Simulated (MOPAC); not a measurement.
# C3H5F2 (SMILES C[C](F)CF) at PM6-DH2X

What is the vertical ionisation energy of C3H5F2 at PM6-DH2X? 

The results are computed with MOPAC 23.2.5.

10 further runs of the same task are left out: 1 that didn't finish, 9 set aside as unsound or not needed.

### 1 The structure to begin with

C3H5F2 has 10 atoms, charge 0, and is taken as a doublet. As SMILES, `C[C](F)CF`. The shape was relaxed beforehand at PM6-DH2X. This is one conformer, not always the lowest.

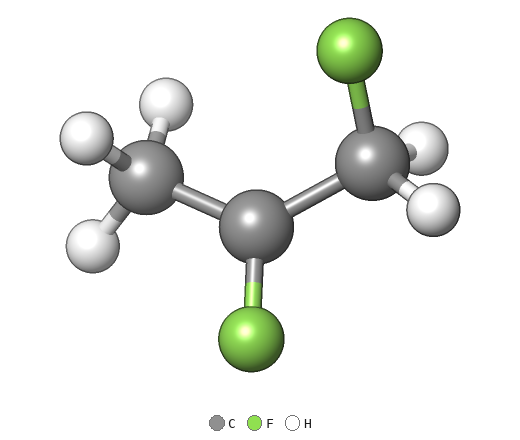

Viewed from a chosen angle; carbon grey, fluorine green, hydrogen white.

### 2 The harmonic vibrations at PM6-DH2X

Contents of job.mop:

```
PM6-DH2X THERMO(200,600,200) DOUBLET FORCE UHF THREADS=1 AUX(PRECISION=6)
C3H5F2, PM6-DH2X

C      0.407585 1    -0.742495 1     0.969816 1
C      0.406439 1    -0.157665 1    -0.372504 1
F      1.334657 1    -0.581654 1    -1.216088 1
C     -0.478338 1     0.916845 1    -0.881512 1
F     -0.559323 1     1.916616 1     0.059289 1
H      1.103138 1    -0.200875 1     1.637727 1
H      0.721943 1    -1.798765 1     0.973834 1
H     -0.586886 1    -0.693223 1     1.440110 1
H     -1.514438 1     0.546632 1    -1.044090 1
H     -0.111184 1     1.389151 1    -1.817370 1
```

The run is started by

```console
mopac job.mop
```

job.out (excerpt; [...] marks lines left out):

```text
MOPAC v23.2.5
PM6-DH2X CALCULATION RESULTS
[...]
           Empirical Formula: C3 H5 F2  =    10 atoms
      MOLECULAR POINT GROUP   :   C1
[...]
 DIPOLE           X         Y         Z       TOTAL
 POINT-CHG.    -0.620    -0.537     1.222     1.472
 HYBRID         0.021     0.153    -0.209     0.260
 SUM           -0.599    -0.383     1.013     1.238
          GRADIENT NORM =   0.10266
[...]
          ZERO POINT ENERGY      43.091 KCAL/MOL
[...]
 FREQUENCY            10.58         C  4 -- F  5         +23.0% (999.0%)      0.0%
[...]
 FREQUENCY            67.79         C  1 -- H  6         +34.2% (782.0%)      0.1%
[...]
 FREQUENCY          2671.82         C  1 -- H  6         +70.6% ( 86.4%)     99.7%
[...]
 FREQUENCY          2688.52         C  1 -- H  8         +51.4% ( 73.9%)     98.3%
[...]
 FREQUENCY          2704.77         C  4 -- H 10         +55.2% ( 73.2%)     97.2%
[...]
 FREQUENCY          2779.34         C  1 -- H  8         +38.7% ( 59.9%)     96.2%
[...]
   TEMP. (K)   PARTITION FUNCTION   H.O.F.    ENTHALPY  HEAT CAPACITY ENTROPY
                                   KCAL/MOL   CAL/MOLE    CAL/K/MOL  CAL/K/MOL
 298.00  VIB.     0.2130D+03                  2239.8093    13.5844    18.1705
         ROT.     0.9639D+05                   888.2803     2.9808    25.7864
         INT.     0.2054D+08                  3128.0896    16.5652    43.9569
         TRA.     0.6797D+27                  1480.4672     4.9680    39.0157
         TOT.                      -89.927    4608.5568    21.5332    82.9726
 200.00  VIB.     0.5806D+02                  1116.6819     9.4825    13.6545
         ROT.     0.5300D+05                   596.1613     2.9808    24.5977
[...]
           FORCE CONSTANT IN CARTESIAN COORDINATES (Millidynes/A)
    ATOM   CHEMICAL       X               Y               Z
   NUMBER   SYMBOL  FORCE CONSTANT  FORCE CONSTANT  FORCE CONSTANT
      1       C        7.984611        6.409409        5.578122
      2       C       10.007315        9.647639        1.214176
      3       F        2.254735        6.230227        0.052020
      4       C        7.167297        7.640914        6.528423
      5       F        1.363062        3.080786        3.689347
      6       H        1.161992        0.507160        3.536939
      7       H        1.288053        2.584735        1.447638
      8       H        1.253327        3.037906        1.044771
      9       H        0.591564        1.594692        3.149752
     10       H        3.692057        0.907582        0.818337
[...]
 * JOB ENDED NORMALLY *
[...]
```

Run time: 0.26 s. Hardware: 1 thread of Arm Neoverse N1, shared host.

### 3 The singlet cation: a single-point energy at PM6-DH2X

Contents of calc.mop:

```
CHARGE=1 1SCF DISP PM6-DH2X AUX(PRECISION=9) THREADS=1
PM6-DH2X energy

C      0.407585 1    -0.742495 1     0.969816 1
C      0.406439 1    -0.157665 1    -0.372504 1
F      1.334657 1    -0.581654 1    -1.216088 1
C     -0.478338 1     0.916845 1    -0.881512 1
F     -0.559323 1     1.916616 1     0.059289 1
H      1.103138 1    -0.200875 1     1.637727 1
H      0.721943 1    -1.798765 1     0.973834 1
H     -0.586886 1    -0.693223 1     1.440110 1
H     -1.514438 1     0.546632 1    -1.044090 1
H     -0.111184 1     1.389151 1    -1.817370 1
```

The run is started by

```console
mopac calc.mop
```

calc.out (excerpt; [...] marks lines left out):

```text
MOPAC v23.2.5
PM6-DH2X CALCULATION RESULTS
[...]
           Empirical Formula: C3 H5 F2  =    10 atoms
      MOLECULAR POINT GROUP   :   C1
[...]
     SCF FIELD WAS ACHIEVED
[...]
                              SUM =        107.76075 KCAL/MOL = FINAL HEAT OF FORMATION
          TOTAL ENERGY            =      -1368.63060 EV
          ELECTRONIC ENERGY       =      -3787.18107 EV
          CORE-CORE REPULSION     =       2418.55046 EV
          COSMO AREA              =        108.90 SQUARE ANGSTROMS
          COSMO VOLUME            =         93.66 CUBIC ANGSTROMS
          IONIZATION POTENTIAL    =         19.224396 EV
          HOMO LUMO ENERGIES (EV) =        -19.224 -7.972
          NO. OF FILLED LEVELS    =         15
          MOLECULAR WEIGHT        =         79.0693         POINT GROUP:  C1
[...]
              NET ATOMIC CHARGES AND DIPOLE CONTRIBUTIONS
  ATOM NO.   TYPE          CHARGE      No. of ELECS.   s-Pop       p-Pop
    1          C          -0.636634        4.6366     1.10498     3.53165
    2          C           0.691227        3.3088     1.22936     2.07941
    3          F          -0.040172        7.0402     1.97160     5.06858
    4          C          -0.319874        4.3199     1.14567     3.17420
    5          F          -0.015711        7.0157     1.97708     5.03863
    6          H           0.293505        0.7065     0.70650
    7          H           0.268480        0.7315     0.73152
    8          H           0.263082        0.7369     0.73692
    9          H           0.251824        0.7482     0.74818
   10          H           0.244275        0.7557     0.75572
 DIPOLE           X         Y         Z       TOTAL
 POINT-CHG.    -0.711    -2.388     0.841     2.630
 HYBRID         0.248    -0.122    -0.052     0.281
 SUM           -0.463    -2.510     0.789     2.671
[...]
 * JOB ENDED NORMALLY *
[...]
```

Wall time 0.04 s (1 thread of Arm Neoverse N1, shared host).

### 4 What came out

Level: PM6-DH2X.

| quantity | value |
| --- | --- |
| run 2, PM6-DH2X: heat of formation | -89.9 kcal/mol |
| run 2, PM6-DH2X: lowest harmonic wavenumber | 11 cm⁻¹ |
| run 2, PM6-DH2X: highest harmonic wavenumber | 2779 cm⁻¹ |
| run 2, PM6-DH2X: zero-point energy | 180.3 kJ/mol |
| singlet cation: total energy | -50.29625 Eh |
| singlet cation: HOMO energy | -19.22 eV |
| singlet cation: LUMO energy | -7.97 eV |
| singlet cation: HOMO–LUMO gap | 11.25 eV |
| singlet cation: dispersion energy | -1.71 kJ/mol |
| singlet cation: heat of formation | 107.8 kcal/mol |
| vertical ionisation energy (to the singlet cation) | 8.573 eV |

The vertical ionisation energy comes to 8.57 eV (827 kJ/mol). Only the singlet of the ionised species was computed; a triplet could lie lower. All 24 modes (run 2, PM6-DH2X) are real, though the softest (11 cm⁻¹) is within numerical noise.
